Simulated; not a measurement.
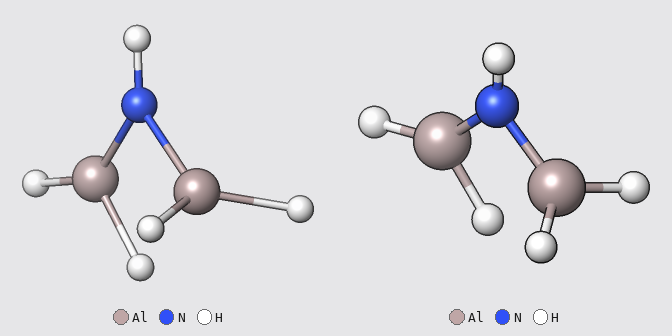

Both panels show the same species.

Describe the molecule.

Formula Al₂H₅N. The point group is Cs. Coordination, clear cases only: 1 Al trigonal planar.

The parts below concern this one geometry. Atoms keep their numbers from picture to picture. The geometry was computed by an optimisation with PBE0-D4/def2-TZVP. No frequency run is at hand to confirm it as a minimum.

## Geometry

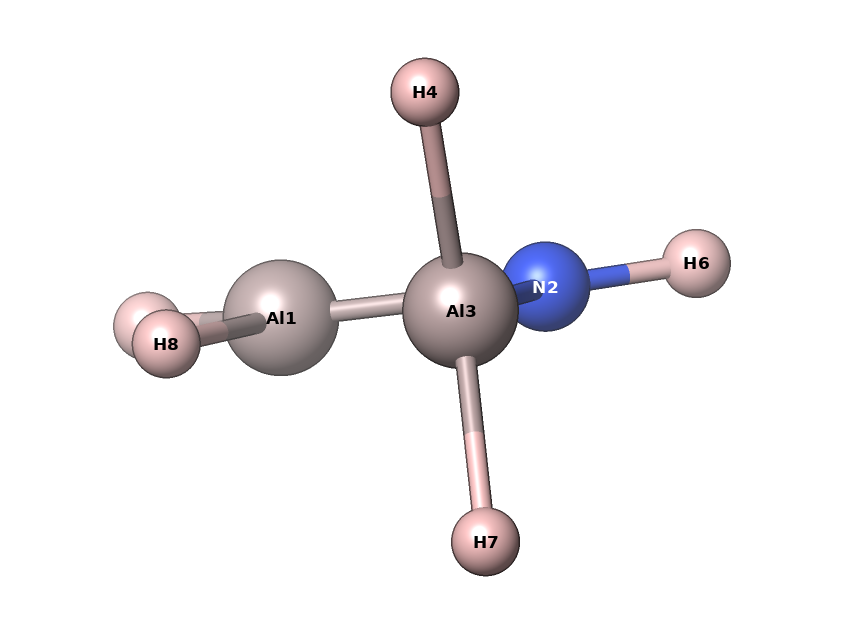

N2 lies behind Al3. The molecule seen a little off the Al3–N2 bond, Al3 in front. Atoms fade into the background with distance from the viewer. No frequency run is at hand to confirm it as a minimum.

Question: What is the torsion angle H4–Al3–N2–Al1? The sign is positive where the front bond must turn clockwise to cover the back bond.

Answer: −98°, about perpendicular.

## Electronic properties

No frequency run is at hand to confirm it as a minimum. Method: RKS PBE0-D4/def2-TZVPP.

Predict the main results.

- HOMO energy (Kohn–Sham orbital): −7.18 eV
- LUMO energy (Kohn–Sham orbital): −1.20 eV
- HOMO–LUMO gap: 5.97 eV
- dispersion correction: −11.8 kJ/mol

## Dipole moment

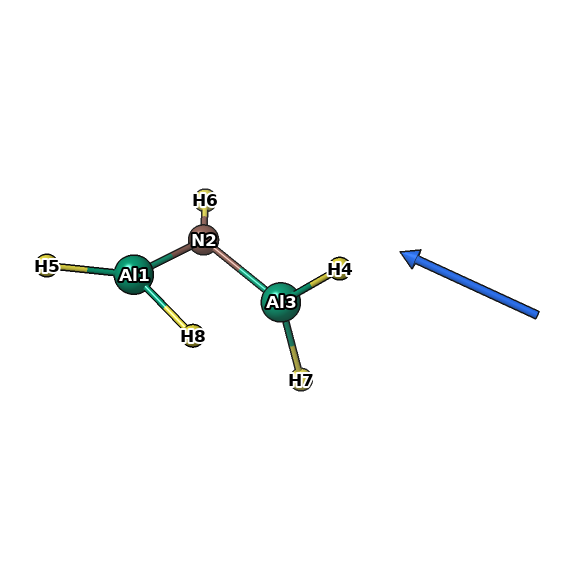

The arrow beside the molecule shows the direction of the dipole moment, from the negative to the positive end (its length means nothing). No frequency run is at hand to confirm it as a minimum. Level of theory: RKS PBE0-D4/def2-TZVP.

Question: Estimate the dipole moment.

Answer: 2.71 D; it points from the side of H4, H7 to the side of H5 (the outermost atoms at the two ends).

## Charges

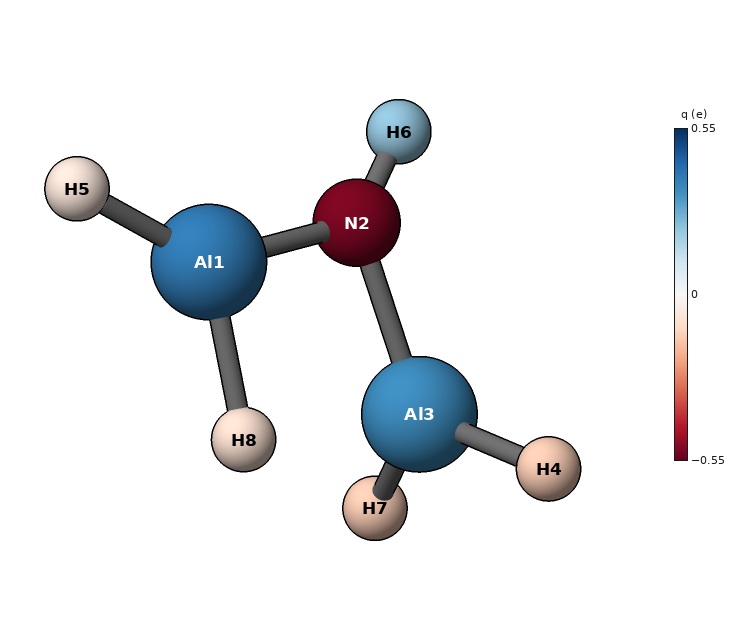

Atoms are coloured by their Mulliken charges. No frequency run is at hand to confirm it as a minimum. Level of theory: RKS PBE0-D4/def2-TZVP.

Question: Which atom carries the highest charge (most positive or least negative)?

Answer: Al1 (0.38 e).

Question: And the lowest?

Answer: N2 (−0.51 e).

Give the Mulliken charges atom by atom.

```json
{"atom": "Al1", "value (e)": "0.38"}
{"atom": "N2", "value (e)": "−0.51"}
{"atom": "Al3", "value (e)": "0.34"}
{"atom": "H4", "value (e)": "−0.14"}
{"atom": "H5", "value (e)": "−0.06"}
{"atom": "H6", "value (e)": "0.21"}
{"atom": "H7", "value (e)": "−0.14"}
{"atom": "H8", "value (e)": "−0.08"}
```

Mulliken values depend strongly on the basis set and can even reverse the polarity of a bond.

Wall time of the runs with 8 atoms in the input: PBE0-D4/def2-TZVPP, 2.2 s; PBE0-D4/def2-TZVP, 14 s. They ran on 2 threads of Arm Neoverse V2. Launch command: `dft run in.yaml --threads 2 --pin off --events-out ev --progress --plain --max-ram 4352MiB`. This isn't a like-for-like benchmark. The hosts were shared with other jobs. The program was a development build.
